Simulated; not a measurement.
**Geometry relaxation, with input and output: W16O3 (part 4 of 4)**

The same run, continued: W16O3 (slab, 19 atoms in the cell); DFT PBE+D3(BJ), scalar-relativistic, plane waves, PAW, no spin polarisation; cutoff 420 eV, 3×3×1 k-mesh, Gaussian smearing of 0.1 eV. The structure derives from an entry of the Crystallography Open Database. The input holds or restrains some coordinates. It belongs to a series of runs on one base structure; here: 1 O3 a cell, flat, over a top W site.

Trajectory as extended XYZ, continued
```
19
Lattice="6.3187 0.0000 0.0000 0.0000 6.3187 0.0000 0.0000 0.0000 22.7391" Properties=species:S:1:pos:R:3:forces:R:3 step=17 energy=-167850.17672
W     1.5797    4.7391    8.0000   -0.0490   0.0090   1.7964
W     1.5797    1.5797    8.0000   -0.0164  -0.0440   1.8735
W     4.7391    4.7391    8.0000   -0.0156  -0.0065   1.7209
W     4.7391    1.5797    8.0000   -0.0772   0.0578   1.7832
W     3.1594    3.1594    9.5797    0.0132  -0.0638  -1.5716
W     3.1594    0.0000    9.5797    0.3451  -0.1376  -1.2159
W     0.0000    3.1594    9.5797    0.0448  -0.0160  -2.3468
W     0.0000    0.0000    9.5797    0.2623   0.0363  -1.3734
W     4.7692    1.5851   11.2093   -0.1948  -0.2226  -0.0984
W     4.7623    4.7480   11.1939   -0.0582  -0.1322   0.0684
W     1.6031    1.5542   11.2194    0.0520   0.1791  -0.1278
W     1.5965    4.7279   11.2162   -0.0285  -0.0247  -0.0612
W    -0.2102   -0.0087   12.9441    0.1847   0.2421  -0.3046
W     0.0800    3.0974   12.5372    0.0486   0.1606   0.2246
W     2.9723   -0.0232   13.0359    0.5474   0.3651  -0.7059
W     3.2261    3.2232   12.8392   -0.2046  -0.3938  -1.8086
O    -1.5768    0.0630   14.1461   -0.4874  -0.1122   0.1579
O     1.5112    0.0749   14.1043   -0.4222  -0.1330   0.4788
O     3.2495   -2.6650   14.4903    0.0565   0.2361   1.5118
19
Lattice="6.3187 0.0000 0.0000 0.0000 6.3187 0.0000 0.0000 0.0000 22.7391" Properties=species:S:1:pos:R:3:forces:R:3 step=18 energy=-167850.27121
W     1.5797    4.7391    8.0000   -0.0405   0.0471   1.7632
W     1.5797    1.5797    8.0000   -0.0046  -0.0518   1.8243
W     4.7391    4.7391    8.0000   -0.0233   0.0207   1.7133
W     4.7391    1.5797    8.0000   -0.0678   0.0150   1.7597
W     3.1594    3.1594    9.5797   -0.0561   0.0244  -1.8084
W     3.1594    0.0000    9.5797    0.2573  -0.0833  -1.3602
W     0.0000    3.1594    9.5797   -0.0914   0.0150  -2.4704
W     0.0000    0.0000    9.5797    0.2049   0.0097  -1.5508
W     4.7530    1.5836   11.1944   -0.1939   0.0495  -0.1268
W     4.7514    4.7443   11.1897   -0.0163  -0.0586   0.0081
W     1.5861    1.5799   11.1916   -0.0416  -0.0461  -0.0047
W     1.5776    4.7358   11.2000   -0.0946   0.0746  -0.0481
W    -0.2281    0.0139   12.9227    0.2095   0.1553   0.0368
W     0.0688    3.1092   12.5391   -0.0263   0.2076   0.1083
W     2.9568    0.0173   12.9810    0.1158   0.0714  -0.1458
W     3.1830    3.2246   12.7801    0.2895  -0.0785   0.8386
O    -1.6402    0.0863   14.0896   -0.1996  -0.1288   0.2348
O     1.4853    0.0707   14.0811   -0.1296  -0.0833   0.0112
O     3.3128   -2.8472   14.5135   -0.0908  -0.1600  -0.7851
19
Lattice="6.3187 0.0000 0.0000 0.0000 6.3187 0.0000 0.0000 0.0000 22.7391" Properties=species:S:1:pos:R:3:forces:R:3 step=19 energy=-167850.31383
W     1.5797    4.7391    8.0000   -0.0154   0.0350   1.7906
W     1.5797    1.5797    8.0000   -0.0087  -0.0417   1.7848
W     4.7391    4.7391    8.0000   -0.0367   0.0161   1.7513
W     4.7391    1.5797    8.0000   -0.0451  -0.0021   1.7333
W     3.1594    3.1594    9.5797   -0.1411   0.0249  -1.7445
W     3.1594    0.0000    9.5797    0.1606  -0.0437  -1.3268
W     0.0000    3.1594    9.5797   -0.0949   0.0245  -2.4144
W     0.0000    0.0000    9.5797    0.1508  -0.0026  -1.5144
W     4.7430    1.5799   11.1839    0.0059  -0.0053   0.1252
W     4.7485    4.7395   11.1957   -0.0638  -0.0080  -0.0105
W     1.5695    1.5808   11.1960    0.0139   0.0324   0.0276
W     1.5709    4.7380   11.2024    0.0133  -0.0684   0.0142
W    -0.2305    0.0107   12.9440   -0.0795  -0.0295   0.0952
W     0.0503    3.1472   12.5526    0.0682   0.0293  -0.1289
W     2.9626    0.0071   12.9739    0.0100   0.0459  -0.1697
W     3.1990    3.1682   12.7897   -0.0316   0.0243   0.1092
O    -1.6618    0.0137   14.1124    0.0622   0.0112  -0.0497
O     1.4665    0.0113   14.0693    0.0232   0.0022   0.0360
O     3.3177   -3.0471   14.5200    0.0087  -0.0463  -0.1121
19
Lattice="6.3187 0.0000 0.0000 0.0000 6.3187 0.0000 0.0000 0.0000 22.7391" Properties=species:S:1:pos:R:3:forces:R:3 step=20 energy=-167850.31900
W     1.5797    4.7391    8.0000   -0.0277   0.0135   1.7739
W     1.5797    1.5797    8.0000   -0.0332  -0.0169   1.7728
W     4.7391    4.7391    8.0000   -0.0231   0.0046   1.7438
W     4.7391    1.5797    8.0000   -0.0209  -0.0005   1.7443
W     3.1594    3.1594    9.5797   -0.0892  -0.0016  -1.7327
W     3.1594    0.0000    9.5797    0.2052   0.0023  -1.3064
W     0.0000    3.1594    9.5797   -0.1492  -0.0008  -2.4730
W     0.0000    0.0000    9.5797    0.1236   0.0046  -1.5030
W     4.7481    1.5797   11.1942   -0.0188   0.0170  -0.0539
W     4.7481    4.7395   11.1938   -0.0209  -0.0099  -0.0324
W     1.5704    1.5822   11.1959    0.0488   0.0005  -0.0332
W     1.5720    4.7364   11.1973    0.0448   0.0227  -0.0260
W    -0.2318    0.0025   12.9615   -0.0783   0.0018   0.0333
W     0.0650    3.1610   12.5472   -0.1145  -0.0101   0.0742
W     2.9476    0.0052   12.9416    0.1636   0.0039   0.0335
W     3.2020    3.1624   12.7897    0.0388  -0.0032   0.0253
O    -1.6531    0.0077   14.1140   -0.0859  -0.0043   0.0046
O     1.4695    0.0097   14.0694    0.0294  -0.0144  -0.0216
O     3.3434   -3.1288   14.5180    0.0074  -0.0093  -0.0240
19
Lattice="6.3187 0.0000 0.0000 0.0000 6.3187 0.0000 0.0000 0.0000 22.7391" Properties=species:S:1:pos:R:3:forces:R:3 step=21 energy=-167850.31998
W     1.5797    4.7391    8.0000   -0.0261   0.0177   1.7804
W     1.5797    1.5797    8.0000   -0.0337  -0.0176   1.7711
W     4.7391    4.7391    8.0000   -0.0254   0.0034   1.7379
W     4.7391    1.5797    8.0000   -0.0179  -0.0092   1.7282
W     3.1594    3.1594    9.5797   -0.1509   0.0103  -1.7444
W     3.1594    0.0000    9.5797    0.1652   0.0127  -1.3301
W     0.0000    3.1594    9.5797   -0.1116   0.0048  -2.4586
W     0.0000    0.0000    9.5797    0.1656  -0.0177  -1.4925
W     4.7442    1.5790   11.1887    0.0014   0.0195   0.0193
W     4.7441    4.7376   11.1909    0.0164   0.0307   0.0175
W     1.5710    1.5852   11.1954   -0.0120  -0.0045   0.0031
W     1.5739    4.7356   11.1986   -0.0567   0.0141  -0.0322
W    -0.2339   -0.0004   12.9590   -0.0487  -0.0049   0.0923
W     0.0528    3.1639   12.5489    0.0069   0.0057   0.0047
W     2.9657    0.0069   12.9409    0.0169  -0.0615  -0.0082
W     3.2047    3.1559   12.7914    0.1144  -0.0522   0.1405
O    -1.6607    0.0016   14.1168    0.0520  -0.0065  -0.0655
O     1.4733   -0.0036   14.0551   -0.0143   0.0143   0.0015
O     3.4217   -3.2172   14.5150   -0.0413   0.0409  -0.1653
19
Lattice="6.3187 0.0000 0.0000 0.0000 6.3187 0.0000 0.0000 0.0000 22.7391" Properties=species:S:1:pos:R:3:forces:R:3 step=22 energy=-167850.32182
W     1.5797    4.7391    8.0000   -0.0239   0.0100   1.7766
W     1.5797    1.5797    8.0000   -0.0311  -0.0141   1.7676
W     4.7391    4.7391    8.0000   -0.0241   0.0018   1.7364
W     4.7391    1.5797    8.0000   -0.0170  -0.0050   1.7338
W     3.1594    3.1594    9.5797   -0.1299  -0.0073  -1.7467
W     3.1594    0.0000    9.5797    0.1645   0.0060  -1.3265
W     0.0000    3.1594    9.5797   -0.1123  -0.0046  -2.4660
W     0.0000    0.0000    9.5797    0.1621   0.0088  -1.4974
W     4.7472    1.5775   11.1902    0.0319   0.0090   0.0052
W     4.7460    4.7391   11.1902    0.0076  -0.0112   0.0087
W     1.5728    1.5844   11.1964   -0.0191  -0.0211  -0.0117
W     1.5734    4.7340   11.1965    0.0126  -0.0054  -0.0057
W    -0.2334   -0.0034   12.9639   -0.0020   0.0013   0.0584
W     0.0545    3.1641   12.5485    0.0032  -0.0223   0.0111
W     2.9671   -0.0002   12.9369    0.0057   0.0224  -0.0105
W     3.2136    3.1535   12.7890   -0.0233   0.0377   0.1838
O    -1.6602   -0.0037   14.1169    0.0353   0.0099  -0.0233
O     1.4763   -0.0041   14.0544   -0.0289  -0.0007  -0.0052
O     3.3901   -3.1450   14.5182   -0.0118  -0.0149  -0.1891
19
Lattice="6.3187 0.0000 0.0000 0.0000 6.3187 0.0000 0.0000 0.0000 22.7391" Properties=species:S:1:pos:R:3:forces:R:3 step=23 energy=-167850.32301
W     1.5797    4.7391    8.0000   -0.0271   0.0005   1.7662
W     1.5797    1.5797    8.0000   -0.0292  -0.0016   1.7632
W     4.7391    4.7391    8.0000   -0.0186  -0.0017   1.7378
W     4.7391    1.5797    8.0000   -0.0161   0.0005   1.7358
W     3.1594    3.1594    9.5797   -0.1307  -0.0011  -1.7378
W     3.1594    0.0000    9.5797    0.1707  -0.0015  -1.3185
W     0.0000    3.1594    9.5797   -0.1111   0.0016  -2.4708
W     0.0000    0.0000    9.5797    0.1525  -0.0043  -1.4873
W     4.7487    1.5790   11.1910   -0.0037  -0.0046   0.0087
W     4.7478    4.7390   11.1916    0.0046   0.0074   0.0095
W     1.5720    1.5831   11.1947    0.0194   0.0136   0.0036
W     1.5728    4.7346   11.1956    0.0110  -0.0157  -0.0063
W    -0.2322   -0.0007   12.9744    0.0236  -0.0022   0.0060
W     0.0545    3.1593   12.5507   -0.0190   0.0031  -0.0070
W     2.9712    0.0005   12.9274   -0.0153   0.0033  -0.0108
W     3.2113    3.1578   12.7889    0.0020   0.0020  -0.0084
O    -1.6573    0.0011   14.1213   -0.0192  -0.0016   0.0036
O     1.4751   -0.0021   14.0486    0.0053   0.0033   0.0046
O     3.3964   -3.1567   14.5128    0.0010  -0.0012   0.0072
19
Lattice="6.3187 0.0000 0.0000 0.0000 6.3187 0.0000 0.0000 0.0000 22.7391" Properties=species:S:1:pos:R:3:forces:R:3 step=24 energy=-167850.32302
W     1.5797    4.7391    8.0000   -0.0272   0.0005   1.7660
W     1.5797    1.5797    8.0000   -0.0293  -0.0017   1.7631
W     4.7391    4.7391    8.0000   -0.0185  -0.0016   1.7378
W     4.7391    1.5797    8.0000   -0.0160   0.0004   1.7358
W     3.1594    3.1594    9.5797   -0.1306  -0.0011  -1.7377
W     3.1594    0.0000    9.5797    0.1710  -0.0015  -1.3187
W     0.0000    3.1594    9.5797   -0.1112   0.0017  -2.4703
W     0.0000    0.0000    9.5797    0.1523  -0.0043  -1.4872
W     4.7487    1.5790   11.1910   -0.0030  -0.0049   0.0090
W     4.7478    4.7390   11.1916    0.0053   0.0077   0.0098
W     1.5720    1.5831   11.1947    0.0187   0.0138   0.0037
W     1.5728    4.7346   11.1956    0.0103  -0.0158  -0.0063
W    -0.2322   -0.0007   12.9744    0.0232  -0.0022   0.0043
W     0.0545    3.1593   12.5507   -0.0187   0.0030  -0.0070
W     2.9712    0.0005   12.9274   -0.0156   0.0033  -0.0099
W     3.2113    3.1578   12.7889    0.0020   0.0020  -0.0085
O    -1.6573    0.0011   14.1213   -0.0194  -0.0016   0.0035
O     1.4751   -0.0021   14.0486    0.0059   0.0032   0.0049
O     3.3964   -3.1567   14.5128    0.0008  -0.0008   0.0075
```

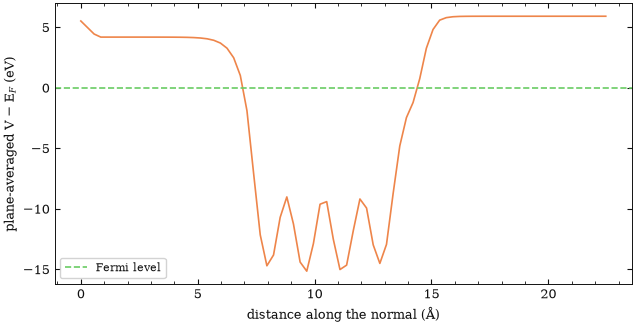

Figure 1. Plane average of the electrostatic potential energy of an electron across the cell, from the Fermi level. The vacuum level lies 5.92 eV above the Fermi level on the upper side and 4.20 eV on the lower.

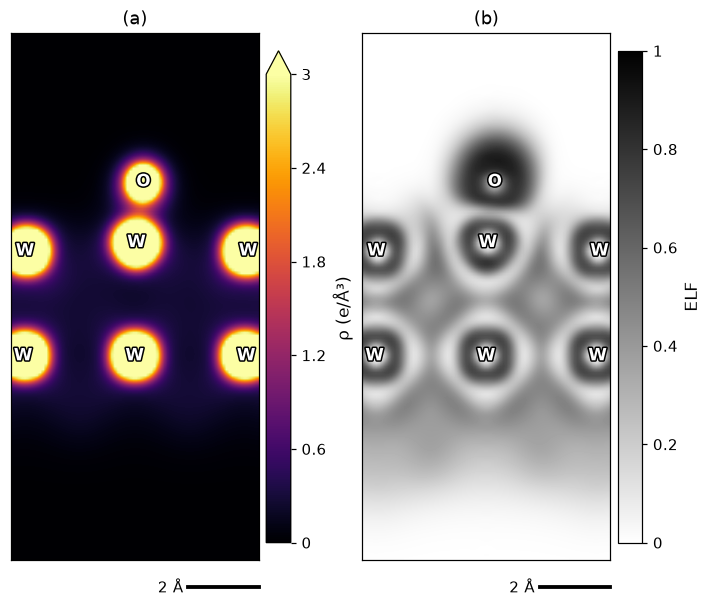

Figure 2. (a) valence charge density (pseudo); (b) electron localisation function on the (010) plane of the calculation cell, a cut from vacuum to vacuum. The section cuts through W and O sites. W–O (1.73 Å): the density is about 1.8 e/Å³ at the midpoint; the ELF peaks at about 0.80 in the valence shell of O, 0.5 Å from its nucleus, and drops to about 0.35 between the two atoms. The density dies away to nearly zero in the vacuum. The strong features right at W lie inside the PAW spheres (semicore, d or f shells) and say nothing about bonding. In a PAW calculation such maps are meaningful between the atoms, not at the nuclei.

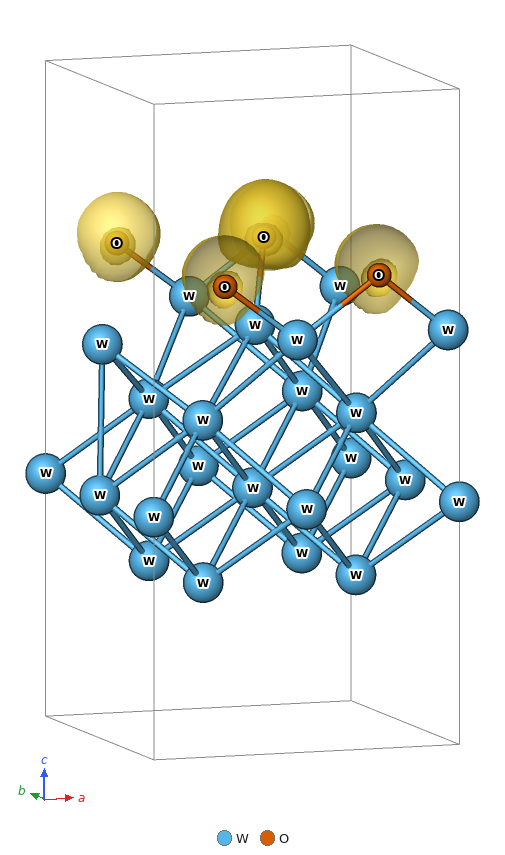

Figure 3. Isosurface of the electron localisation function at 0.7 (yellow), seen slightly off an axis. Only the valence region is drawn (cores and ρ < 0.01 e/Å³ removed). Sticks mark near contacts. Counts are for one cell; the picture repeats the cell along the surface. Along the contacts the grid gives the following. W–O (1.73 Å): the ELF peaks at about 0.80 in the valence shell of O, 0.5 Å from its nucleus, and drops to about 0.35 between the two atoms. W–W (2.57 Å): the ELF is about 0.45 at the midpoint; no shared electron pair.

The run was set up as follows.

Input file
```yaml
crystal:
  lattice:
    - [6.3187499463, 0.0, 0.0]
    - [0.0, 6.3187499463, 0.0]
    - [0.0, 0.0, 22.7390624597]
  atoms:
    - { symbol: W, position: [0.25, 0.75, 0.3518174953] }
    - { symbol: W, position: [0.25, 0.25, 0.3518174953] }
    - { symbol: W, position: [0.75, 0.75, 0.3518174953] }
    - { symbol: W, position: [0.75, 0.25, 0.3518174953] }
    - { symbol: W, position: [0.5, 0.5, 0.4212877072] }
    - { symbol: W, position: [0.5, 0.0, 0.4212877072] }
    - { symbol: W, position: [0.0, 0.5, 0.4212877072] }
    - { symbol: W, position: [0.0, 0.0, 0.4212877072] }
    - { symbol: W, position: [0.75, 0.25, 0.4941014639] }
    - { symbol: W, position: [0.75, 0.75, 0.4941014639] }
    - { symbol: W, position: [0.25, 0.25, 0.4941014639] }
    - { symbol: W, position: [0.25, 0.75, 0.4941014639] }
    - { symbol: W, position: [0.0, 0.0, 0.5564681921] }
    - { symbol: W, position: [0.0, 0.5, 0.5564681921] }
    - { symbol: W, position: [0.5, 0.0, 0.5564681921] }
    - { symbol: W, position: [0.5, 0.5, 0.5564681921] }
    - { symbol: O, position: [0.0, 0.0, 0.6699293344] }
    - { symbol: O, position: [0.2118825717, -0.0378434259, 0.6699293344] }
    - { symbol: O, position: [0.2782852889, -0.2215744199, 0.6699293344] }
basis:
  ecutwfc: 420
kpoints:
  mp_grid: { grid: [3, 3, 1] }
hamiltonian:
  xc: pbe
  dispersion: d3bj
scf:
  occupations: { method: gaussian, width: 0.1 }
output:
  forces: true
  eigenvalues: true
  write_density: true
  write_potential: true
  elf: true
  volumetric_format: npy
relax:
  adjacent_minimum: "off"
  f_tol: 0.04
  max_steps: 100
  constraints: [{ sites: [0, 1, 2, 3, 4, 5, 6, 7] }]
efield:
  axis: 3
  dipole_correction: true
  ramp_width: 0.04
```

Launch command:
```bash
dft run input.yaml --threads 4 --pin off --max-ram 10240MiB --backend cpu --events-out ev --progress --plain --runs-dir out
```

Results in brief

| quantity | value |
| --- | --- |
| outcome | converged under the restraints of the input |
| electrons treated | 242 |
| free energy | −167850.3230 eV |
| work function, top face | 5.92 eV |
| work function, bottom face | 4.20 eV |
| Fermi energy | 2.985 eV |
| gap on the k-point mesh | none (metallic) |
| final volume | 907.89 Å³ |
| work function (upper face) | 5.92 eV |
| largest force (length of the vector) at the end, held atoms and coordinates included | 2.473 eV/Å |
| hardware | 4 threads of Intel Xeon @ 2.50GHz (Skylake/Cascade Lake), 189 GiB of memory available, shared host |
| wall time | 19 min (CPU time 70 min) |
| peak memory | 2.7 GiB |

Notes

The program warns: the exchange-correlation potential is rough where the density is thin. Spin–orbit coupling is left out, which matters for W.
